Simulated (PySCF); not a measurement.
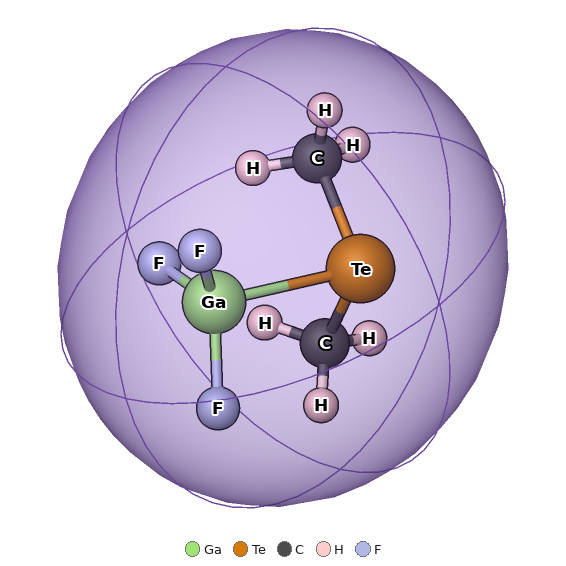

The ellipsoid shows the static dipole polarisability: its half-axes are proportional to the principal values. The computed structure is the end point of a PBE0-D3(BJ)/def2-SVP optimisation. No frequency run is at hand to confirm it as a minimum. Level of theory: PBE0/def2-SVPD, core potentials on Te (PySCF 2.14.0).

Question. Give the principal values, the mean and the anisotropy.

Answer. Principal values 80.6, 91.8, 95.3 bohr³; mean 89.3 bohr³ (13.23 Å³); anisotropy 13.3 bohr³, so the longest axis is 1.18 times the shortest.

The TDDFT PBE0/def2-SVPD run behind this (13 atoms in its input) took 6 min on one thread of Intel Xeon at 2.5 GHz, with a peak memory of 1.2 GiB. The host was shared with other jobs.
